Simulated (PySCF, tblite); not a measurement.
# C5H14GeN2: geometry, infrared bands and NMR shifts

What infrared bands and NMR shifts should C5H14GeN2 (`[CH3][Ge@H]([NH2])[NH]C1CCC1`) show?

Computed with tblite 0.8.0 and PySCF 2.14.0, with density-fitted response routines of our own, on a single molecule in the gas phase. Atoms are numbered from 0 throughout.

## Step 1: The molecule as given

22 atoms, charge 0, multiplicity 1; geometry from: force field or distance geometry start.

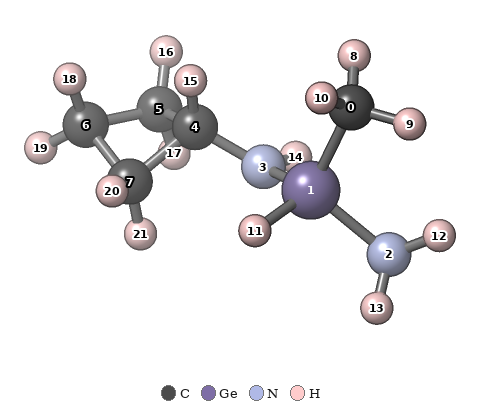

The starting geometry (carbon dark grey, germanium purple, nitrogen light blue, hydrogen pink), atoms numbered.

## Step 2: Geometry optimisation with GFN2-xTB

The job: settings as JSON, then the geometry in Å.

```
{"job": {"kind": "relax", "xc": "GFN2-xTB", "basis": "xTB"}, "charge": 0, "multiplicity": 1}
C     -2.510700    -1.408100     0.388900
Ge    -1.626700     0.298200     0.460000
N     -2.887000     1.603500     0.028000
N     -0.191900     0.487500    -0.662700
C      0.968400    -0.289300    -0.354700
C      2.115900    -0.075200    -1.352500
C      3.024100    -0.191200    -0.122800
C      1.875000     0.466000     0.635600
H     -2.237000    -2.027000    -0.468100
H     -3.628300    -1.196600     0.351300
H     -2.379900    -1.985900     1.339500
H     -1.157300     0.513500     1.946400
H     -3.854400     1.167800    -0.093300
H     -2.913000     2.345600     0.756100
H     -0.386500     0.698400    -1.636900
H      0.853800    -1.345200    -0.059300
H      2.242900    -0.882100    -2.077100
H      2.064700     0.951500    -1.730700
H      3.097200    -1.251000     0.262600
H      3.956800     0.378300    -0.137500
H      1.742800     0.186400     1.681900
H      1.820700     1.574100     0.443800
```

Started as:

```console
> OMP_NUM_THREADS=1 python probes_run.py task.json out
```

This one command runs all jobs of the session in turn.

The program printed:

```text
step      E/eV     max force
  0    -695.63061    2.207
  1    -695.94276    1.040
  2    -696.09422    0.837
  3    -696.16849    0.594
  4    -696.22177    0.422
  5    -696.24531    0.375
  6    -696.27381    0.556
  7    -696.29720    0.481
  8    -696.31599    0.358
  9    -696.32937    0.263
 10    -696.34224    0.290
 11    -696.35483    0.306
 12    -696.36758    0.336
 13    -696.37763    0.245
 14    -696.38358    0.171
 15    -696.38737    0.142
 16    -696.39100    0.154
 17    -696.39591    0.180
 18    -696.40262    0.234
 19    -696.41076    0.260
 20    -696.41945    0.241
 21    -696.42763    0.191
 22    -696.43433    0.164
 23    -696.43996    0.152
 24    -696.44546    0.168
 25    -696.45114    0.167
 26    -696.45704    0.194
 27    -696.46307    0.192
 28    -696.46930    0.169
 29    -696.47594    0.177
 30    -696.48250    0.161
 31    -696.48857    0.149
 32    -696.49236    0.319
 33    -696.49783    0.185
 34    -696.50159    0.158
 35    -696.50747    0.148
 36    -696.50983    0.130
 37    -696.51424    0.153
 38    -696.51642    0.136
 39    -696.51840    0.114
 40    -696.51994    0.132
 41    -696.52160    0.082
 42    -696.52308    0.072
 43    -696.52390    0.067
 44    -696.52501    0.061
 45    -696.52582    0.062
 46    -696.52663    0.073
 47    -696.52742    0.078
 48    -696.52824    0.082
 49    -696.52902    0.081
 50    -696.52985    0.061
 51    -696.53083    0.071
 52    -696.53179    0.096
 53    -696.53251    0.070
 54    -696.53326    0.061
 55    -696.53402    0.059
 56    -696.53457    0.074
 57    -696.53534    0.061
 58    -696.53581    0.050
 59    -696.53617    0.050
 60    -696.53662    0.051
 61    -696.53730    0.064
 62    -696.53810    0.075
 63    -696.53887    0.077
 64    -696.53949    0.060
 65    -696.54002    0.072
 66    -696.54055    0.053
 67    -696.54107    0.048
 68    -696.54158    0.051
 69    -696.54189    0.048
 70    -696.54227    0.041
 71    -696.54263    0.043
 72    -696.54301    0.047
 73    -696.54334    0.054
 74    -696.54363    0.039
 75    -696.54388    0.039
 76    -696.54413    0.034
 77    -696.54441    0.054
 78    -696.54471    0.060
 79    -696.54499    0.044
 80    -696.54526    0.046
 81    -696.54554    0.047
 82    -696.54586    0.050
 83    -696.54619    0.048
 84    -696.54652    0.048
 85    -696.54691    0.055
 86    -696.54741    0.072
 87    -696.54797    0.069
 88    -696.54844    0.057
 89    -696.54880    0.067
 90    -696.54918    0.072
 91    -696.54973    0.065
 92    -696.55042    0.059
 93    -696.55098    0.047
 94    -696.55133    0.047
 95    -696.55159    0.047
 96    -696.55186    0.050
 97    -696.55217    0.035
 98    -696.55260    0.054
 99    -696.55297    0.069
100    -696.55356    0.069
101    -696.55401    0.044
102    -696.55447    0.067
103    -696.55500    0.085
104    -696.55581    0.090
105    -696.55683    0.074
106    -696.55784    0.054
107    -696.55859    0.110
108    -696.55983    0.102
109    -696.56184    0.079
110    -696.56511    0.182
111    -696.56849    0.183
112    -696.57164    0.160
113    -696.57728    0.132
114    -696.58201    0.162
115    -696.58457    0.177
116    -696.58475    0.285
117    -696.58810    0.072
118    -696.58871    0.076
119    -696.58938    0.089
120    -696.59018    0.052
121    -696.59076    0.054
122    -696.59137    0.044
123    -696.59181    0.054
124    -696.59217    0.049
125    -696.59248    0.042
126    -696.59275    0.054
127    -696.59303    0.037
128    -696.59332    0.030
129    -696.59351    0.029
130    -696.59371    0.028
131    -696.59388    0.030
132    -696.59403    0.025
133    -696.59413    0.019
134    -696.59421    0.016
135    -696.59427    0.020
136    -696.59433    0.019
137    -696.59437    0.013
138    -696.59440    0.014
139    -696.59443    0.015
140    -696.59447    0.019
141    -696.59454    0.021
142    -696.59461    0.018
143    -696.59467    0.014
144    -696.59470    0.013
145    -696.59474    0.013
146    -696.59478    0.013
147    -696.59483    0.013
148    -696.59486    0.013
149    -696.59489    0.014
150    -696.59493    0.013
151    -696.59497    0.015
152    -696.59504    0.016
153    -696.59510    0.016
154    -696.59515    0.016
155    -696.59520    0.015
156    -696.59525    0.016
157    -696.59532    0.023
158    -696.59542    0.026
159    -696.59555    0.025
160    -696.59568    0.029
161    -696.59580    0.022
162    -696.59591    0.025
163    -696.59601    0.021
164    -696.59608    0.016
165    -696.59614    0.017
166    -696.59619    0.018
167    -696.59623    0.016
168    -696.59627    0.013
169    -696.59630    0.014
170    -696.59633    0.015
171    -696.59638    0.021
172    -696.59646    0.030
173    -696.59657    0.035
174    -696.59670    0.032
175    -696.59681    0.023
176    -696.59690    0.020
177    -696.59696    0.019
178    -696.59702    0.017
179    -696.59709    0.021
180    -696.59715    0.024
181    -696.59720    0.018
182    -696.59724    0.015
183    -696.59727    0.014
184    -696.59730    0.012
185    -696.59734    0.011
186    -696.59737    0.013
187    -696.59740    0.013
188    -696.59743    0.014
189    -696.59749    0.018
190    -696.59761    0.023
191    -696.59780    0.025
192    -696.59805    0.029
193    -696.59831    0.034
194    -696.59853    0.031
195    -696.59870    0.026
196    -696.59886    0.021
197    -696.59899    0.025
198    -696.59905    0.029
199    -696.59914    0.020
200    -696.59920    0.015
201    -696.59928    0.011
202    -696.59932    0.011
203    -696.59935    0.010
204    -696.59938    0.009
```

The steps of the relaxation: (not every step is listed)

```tsv
step	energy from step 0 (eV)	largest force (eV/Å)
0	0.0000	2.2066
1	-0.3121	1.0399
2	-0.4636	0.8371
3	-0.5379	0.5936
4	-0.5912	0.4223
5	-0.6147	0.3752
6	-0.6432	0.5563
7	-0.6666	0.4815
8	-0.6854	0.3576
27	-0.8325	0.1919
46	-0.8960	0.0727
65	-0.9094	0.0722
84	-0.9159	0.0480
103	-0.9244	0.0847
122	-0.9608	0.0440
141	-0.9639	0.0210
160	-0.9651	0.0289
179	-0.9665	0.0211
198	-0.9684	0.0291
199	-0.9685	0.0195
200	-0.9686	0.0145
201	-0.9687	0.0114
202	-0.9687	0.0114
203	-0.9687	0.0104
204	-0.9688	0.0087
```

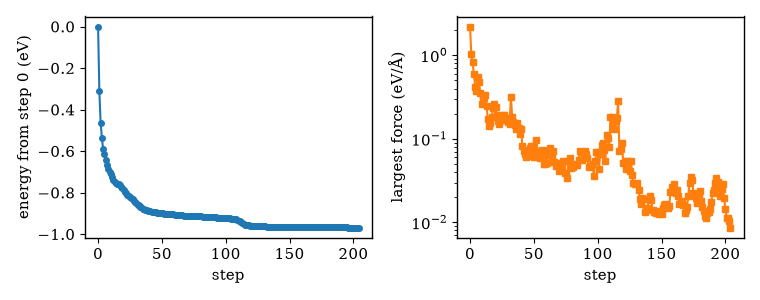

Energy and largest force along the relaxation.

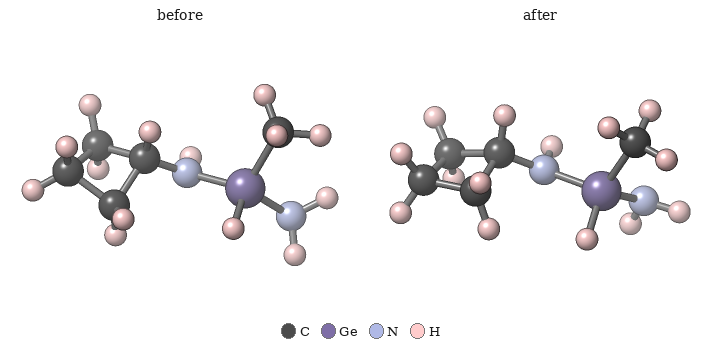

Before and after, at one scale.

Distances of close pairs at the start and the end, largest changes first:

```tsv
bond	before (Å)	after (Å)	change (Å)
C0–Ge1	1.923	1.983	+0.060
N2–H12	1.068	1.010	-0.058
C0–H9	1.138	1.085	-0.053
Ge1–H11	1.574	1.524	-0.050
C6–H18	1.130	1.088	-0.042
Ge1–N2	1.865	1.824	-0.041
C7–H21	1.126	1.087	-0.038
C0–H10	1.120	1.086	-0.034
```

The end geometry stands in the next job.

## Step 3: Infrared spectrum with GFN2-xTB

The job: settings as JSON, then the geometry in Å.

```
{"job": {"kind": "ir", "xc": "GFN2-xTB", "basis": "xTB"}, "charge": 0, "multiplicity": 1}
C     -2.535267    -1.360610     0.784813
Ge    -1.670417     0.393993     0.457509
N     -2.883916     1.429033    -0.426988
N     -0.259296     0.420510    -0.696169
C      0.946350    -0.351444    -0.518574
C      2.179146     0.150151    -1.298485
C      3.009389     0.027349    -0.013114
C      1.708188    -0.097406     0.790853
H     -3.018391    -1.704745    -0.125902
H     -3.286580    -1.292238     1.565041
H     -1.803738    -2.104018     1.087478
H     -1.152342     0.993020     1.759365
H     -3.782525     1.536925     0.020672
H     -2.556432     2.345230    -0.698751
H     -0.559877     0.374204    -1.662524
H      0.789267    -1.427313    -0.684900
H      2.496962    -0.452038    -2.147189
H      2.050520     1.183563    -1.612592
H      3.605569    -0.882989     0.012417
H      3.646750     0.873930     0.231568
H      1.662043    -0.884164     1.540905
H      1.404188     0.848440     1.232933
```

The program printed:

```text
mode    cm-1     km/mol
  1      27.8      0.05
  2      56.1      0.24
  3      94.7      0.44
  4     105.8      0.73
  5     115.6      0.36
  6     164.8      1.77
  7     183.0      6.25
  8     190.1      8.07
  9     209.6     22.85
 10     298.5      8.83
 11     422.6     32.10
 12     530.4    101.50
 13     542.6    160.85
 14     562.2    101.09
 15     604.2     40.73
 16     621.9     55.40
 17     664.4    120.36
 18     679.6     67.39
 19     702.1     43.61
 20     746.0     61.40
 21     801.1    196.17
 22     803.9     78.47
 23     813.1      9.11
 24     821.3      2.64
 25     934.5      5.38
 26     984.3      0.29
 27    1030.4      0.25
 28    1040.8      8.14
 29    1057.7     13.33
 30    1115.3     10.48
 31    1175.1     13.67
 32    1184.2     22.94
 33    1193.8      0.80
 34    1229.2     24.49
 35    1239.6     13.52
 36    1251.7      3.82
 37    1255.6     19.85
 38    1290.7     82.82
 39    1321.3      7.66
 40    1336.4     11.97
 41    1461.1      0.10
 42    1463.4      0.81
 43    1467.4      0.43
 44    1469.8      1.12
 45    1490.7      0.20
 46    1499.4     29.18
 47    1816.9    476.57
 48    2826.8     92.20
 49    2994.1      0.33
 50    3001.2     64.80
 51    3008.0     29.18
 52    3015.5     56.09
 53    3018.0     17.51
 54    3018.6     38.73
 55    3025.0     83.61
 56    3027.7     41.93
 57    3033.6     22.95
 58    3374.9      9.41
 59    3429.7      0.06
 60    3458.0      4.19
```

The strongest bands and the atoms that carry them (share of the mass-weighted mode):

```tsv
cm⁻¹	km/mol	atoms
530	101.5	N3 20 %, H14 17 %, N2 15 %, C0 13 %
543	160.8	N2 29 %, N3 14 %, H12 12 %, H13 12 %
562	101.1	C0 54 %, Ge1 14 %
664	120.4	N2 28 %, H12 25 %, H13 22 %
801	196.2	H9 21 %, H12 17 %, H13 17 %, H11 13 %
1817	476.6	H11 98 %
2827	92.2	H15 93 %
3025	83.6	H17 44 %, H21 29 %, H19 11 %
```

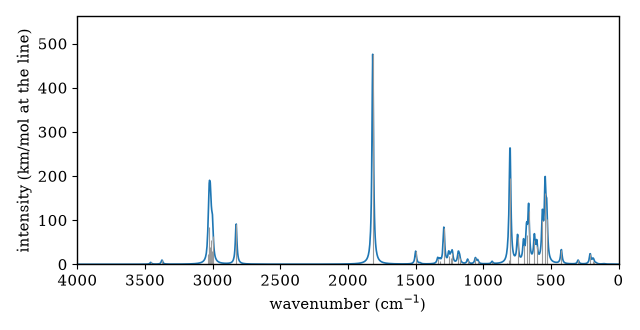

The infrared spectrum from these modes, unscaled. Lines are broadened to a width of 14 cm⁻¹ (Lorentzian).

## Step 4: Nuclear shieldings: PBE0/pcSseg-1

The job, as its differences from that of step 3:

```diff
@@ -1,2 +1,2 @@
-{"job": {"kind": "ir", "xc": "GFN2-xTB", "basis": "xTB"}, "charge": 0, "multiplicity": 1}
+{"job": {"kind": "nmr", "xc": "PBE0", "basis": "pcSseg-1"}, "charge": 0, "multiplicity": 1}
 C     -2.535267    -1.360610     0.784813
```

Level: GIAO PBE0/pcSseg-1 NMR shielding, non-relativistic, gas phase.

The program printed:

```text
coarse grid: 78168 points
cycle   1  E = -2384.4430475415  dE =  1.426e-01  |g| = 1.049e+00  |ddm| = 4.245e+00
cycle   2  E = -2384.3587686778  dE =  8.428e-02  |g| = 1.204e+00  |ddm| = 1.390e+00
cycle   3  E = -2384.5727821666  dE = -2.140e-01  |g| = 1.264e-01  |ddm| = 9.044e-01
cycle   4  E = -2384.5755762906  dE = -2.794e-03  |g| = 5.691e-02  |ddm| = 1.417e-01
cycle   5  E = -2384.5762316902  dE = -6.554e-04  |g| = 8.301e-03  |ddm| = 5.169e-02
cycle   6  E = -2384.5762473252  dE = -1.564e-05  |g| = 2.695e-03  |ddm| = 1.038e-02
cycle   7  E = -2384.5762486864  dE = -1.361e-06  |g| = 8.596e-04  |ddm| = 2.566e-03
final grid: 166272 points
cycle   8  E = -2384.5762037951  dE =  4.034e-09  |g| = 1.234e-03  |ddm| = 3.320e-03
cycle   9  E = -2384.5762033591  dE =  4.360e-07  |g| = 1.906e-03  |ddm| = 2.443e-03
cycle  10  E = -2384.5762041105  dE = -7.514e-07  |g| = 8.283e-05  |ddm| = 1.519e-03
cycle  11  E = -2384.5762041122  dE = -1.690e-09  |g| = 2.060e-05  |ddm| = 1.016e-04
cycle  12  E = -2384.5762041123  dE = -7.822e-11  |g| = 4.551e-06  |ddm| = 1.881e-05
converged SCF energy = -2384.5762041123

GIAO shielding tensors (ppm)
atom      isotropic    diamagn.    paramagn.     s11        s22        s33       span
  0 C      187.069     253.213     -66.144    177.038    186.427    197.742     20.704
  1 Ge    1321.998    2757.390   -1435.392   1233.891   1339.679   1392.424    158.533
  2 N      260.848     317.730     -56.883    216.766    268.737    297.039     80.273
  3 N      207.791     326.008    -118.217    158.986    212.507    251.879     92.893
  4 C      136.179     241.590    -105.411    119.428    130.231    158.877     39.448
  5 C      153.007     251.423     -98.416    132.004    146.013    181.005     49.001
  6 C      172.316     253.372     -81.056    161.167    171.938    183.844     22.677
  7 C      157.648     248.821     -91.173    143.210    150.765    178.969     35.760
  8 H       31.592      30.446       1.145     27.052     28.571     39.152     12.100
  9 H       31.523      28.981       2.542     26.632     28.287     39.649     13.017
 10 H       31.320      32.804      -1.484     25.779     29.825     38.358     12.579
 11 H       26.115      31.229      -5.114     19.281     22.094     36.970     17.690
 12 H       32.089      29.594       2.495     23.399     27.818     45.052     21.653
 13 H       31.858      32.136      -0.279     22.987     28.168     44.418     21.430
 14 H       31.538      35.797      -4.259     22.490     32.117     40.009     17.519
 15 H       27.736      32.479      -4.743     22.215     28.860     32.134      9.919
 16 H       29.469      30.636      -1.167     25.958     27.023     35.424      9.466
 17 H       29.862      31.604      -1.742     27.040     29.105     33.441      6.401
 18 H       29.894      30.172      -0.278     26.774     26.933     35.975      9.201
 19 H       29.863      29.310       0.552     25.821     26.694     37.072     11.251
 20 H       29.662      31.904      -2.242     25.438     28.662     34.885      9.447
 21 H       29.689      32.467      -2.778     25.657     30.906     32.505      6.848
```

It took 60 s on 1 thread of Arm Neoverse V1, shared host; peak memory 0.97 GiB.

The references, computed at this level on geometries of the same kind, shield at (ppm): ¹H TMS 31.72, ¹³C TMS 186.9, ¹⁵N NH3 267.7, ⁷³Ge GeMe4 1331. Their shielding less the atom's gives the shift. The references are single molecules in the gas phase, so shifts against H2O, NH3, PH3, H3PO4 or CFCl3 are not on the usual liquid scales and can be off by tens of ppm. Atoms listed in one row are averaged.

```tsv
atoms	environment	σ (ppm)	δ (ppm)
C4	sp3 CH bonded to N	136.2	50.7
C5	sp3 CH2 in a ring	153.0	33.9
C7	sp3 CH2 in a ring	157.6	29.3
C6	sp3 CH2 in a ring	172.3	14.6
C0	methyl carbon bonded to Ge	187.1	-0.1
H11	hydrogen on a germanium bonded to C, 2 N	26.11	5.60
H15	hydrogen on an sp3 CH bonded to N	27.74	3.98
H16	hydrogen on an sp3 CH2 in a ring	29.47	2.25
H20	hydrogen on an sp3 CH2 in a ring	29.66	2.06
H21	hydrogen on an sp3 CH2 in a ring	29.69	2.03
H17	hydrogen on an sp3 CH2 in a ring	29.86	1.85
H19	hydrogen on an sp3 CH2 in a ring	29.86	1.85
H18	hydrogen on an sp3 CH2 in a ring	29.89	1.82
H8, H9, H10	hydrogen on a methyl carbon bonded to Ge	31.48	0.24
H14	hydrogen on a nitrogen bonded to C, Ge	31.54	0.18
H12, H13	hydrogen on a nitrogen bonded to Ge	31.97	-0.26
Ge1	germanium bonded to C, 2 N, H	1322	9
N3	nitrogen bonded to C, Ge, H	207.8	59.9
N2	nitrogen bonded to Ge, 2 H	260.8	6.9
```

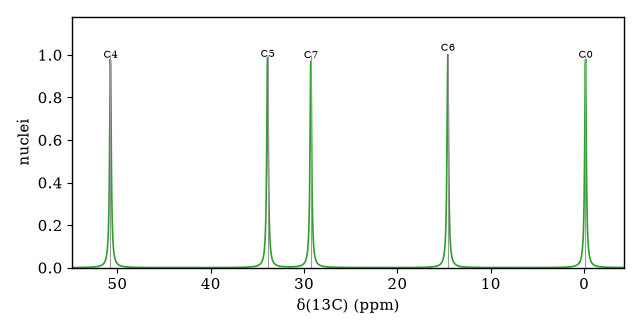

¹³C lines at the computed shifts, without couplings. Lines are broadened to a width of 0.20 ppm (Lorentzian).

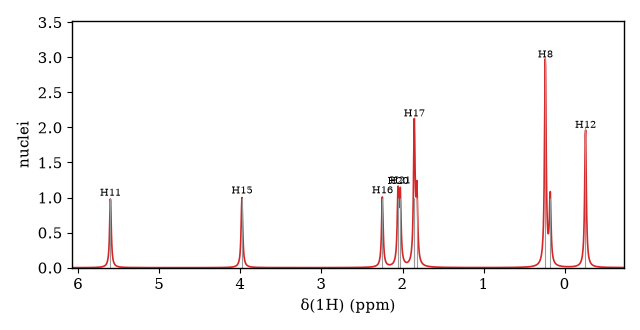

¹H lines at the computed shifts, without couplings. Lines are broadened to a width of 0.02 ppm (Lorentzian).

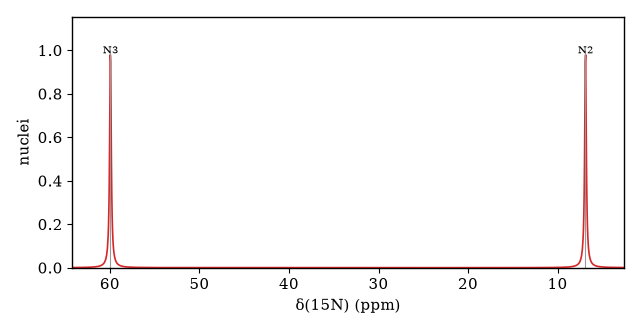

¹⁵N lines at the computed shifts, without couplings. Lines are broadened to a width of 0.21 ppm (Lorentzian).

Charges from the same density, by scheme (e):

```tsv
atoms	Mulliken	IAO	Hirshfeld	ESP fit
C0	-0.57	-0.71	-0.21	-0.67
Ge1	0.91	1.01	0.44	0.95
N2	-0.68	-0.82	-0.33	-1.01
N3	-0.71	-0.65	-0.25	-0.89
C4	-0.10	0.00	0.01	0.47
C5	-0.14	-0.28	-0.08	-0.20
C6	-0.24	-0.26	-0.07	-0.07
C7	-0.16	-0.27	-0.08	-0.25
```

Hirshfeld charges:

C0 -0.21; Ge1 0.44; N2 -0.33; N3 -0.25; C4 0.01; C5 -0.08; C6 -0.07; C7 -0.08; H8 0.04; H9 0.04; H10 0.04; H11 -0.09; H12 0.10; H13 0.11; H14 0.10; H15 0.02; H16 0.03; H17 0.04; H18 0.04; H19 0.04; H20 0.03; H21 0.04

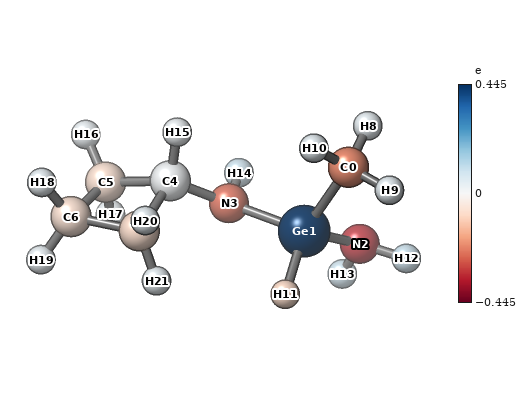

Hirshfeld charges, as colours on the atoms.

Mayer bond orders: C0–Ge1 0.95, Ge1–N2 0.94, Ge1–N3 0.89, N3–C4 0.95, C4–C5 1.02, C5–C6 1.05, C6–C7 1.05, C7–C4 1.02.

Ring of atoms C4, C5, C6, C7: NICS(0) -0.7, NICS(1) -0.8, NICS(1)zz 4.3 ppm (means of both faces).

## Step 5: Outcome

```
                                                              quantity                                                                  value
                             strongest single infrared mode (GFN2-xTB)                                                  1817 cm⁻¹, 477 km/mol
                                          zero-point energy (GFN2-xTB)                                                         114.8 kcal/mol
                                ¹³C shifts against TMS (PBE0/pcSseg-1)                                       50.7, 33.9, 29.3, 14.6, -0.1 ppm
¹H shifts against TMS (PBE0/pcSseg-1, means over atoms taken as alike)  5.60, 3.98, 2.25, 2.06, 2.03, 1.85, 1.85, 1.82, 0.24, 0.18, -0.26 ppm
                             ⁷³Ge shifts against GeMe4 (PBE0/pcSseg-1)                                                                  9 ppm
                                ¹⁵N shifts against NH3 (PBE0/pcSseg-1)                                                          59.9, 6.9 ppm
```

In words: The optimisation took 204 steps and gained 0.969 eV; among the close pairs (by a distance rule), C0–Ge1 changed most, from 1.923 to 1.983 Å. All 60 modes are real, so the xTB geometry is a minimum. The strongest single mode, at 1817 cm⁻¹, moves mainly H11. GFN2-xTB is a fitted tight-binding method: band positions and strengths are rough. Its intensities can rank the bands wrongly. The most deshielded carbon is C4 (sp3 CH bonded to N), at 50.7 ppm: deshielded by the electronegative neighbour. At PBE0/pcSseg-1: Shielding is most anisotropic at Ge1 (span 159 ppm, paramagnetic term -1435 ppm). Spin-orbit coupling is left out, which matters for shieldings and couplings at and beside the heavy atoms.
